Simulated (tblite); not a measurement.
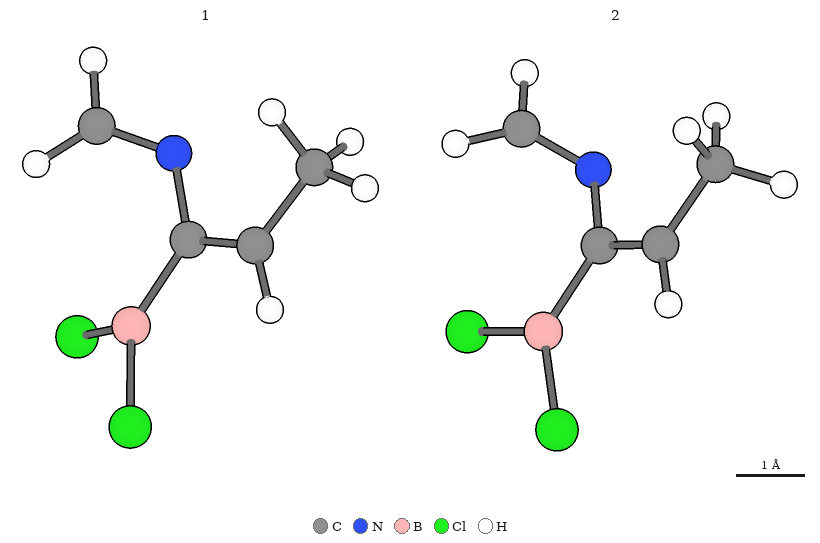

Two geometries of C4H6BCl2N, drawn at one scale. One is the start of a relaxation, the other its converged end. Style: ball-and-stick. Shown from a free direction.

Theory: GFN2-xTB geometry optimisation, gas phase in tblite. 

Which one is relaxed?

Structure 2 is the relaxed one. The largest move after the best rigid fit is that of an H atom, 0.76 Å. By element the largest moves are H 0.76 Å, Cl 0.43 Å, N 0.37 Å, C 0.23 Å, B 0.10 Å. Some distances before and after: B–Cl 1.853 → 1.725 Å, C–N 1.449 → 1.392 Å, C–N 1.297 → 1.253 Å, C–H 1.068 → 1.092 Å. Among the angles between lasting bonds that change: N–C–H 122.0° → 125.2°, N–C–B 122.2° → 119.6°, H–C–H 119.0° → 117.0°. Among other motions, groups turn about C–C by about 40°, C–N by about 25°, B–C by about 25°. After 107 geometry steps the energy has fallen by 52.1 kJ/mol.

Cost: the GFN2-xTB geometry optimisation behind this (14 atoms in its input) took 0.85 s of wall time on one thread of Arm Neoverse V1, with a peak memory of 0.18 GiB. The host was shared with other jobs, which can slow a run.
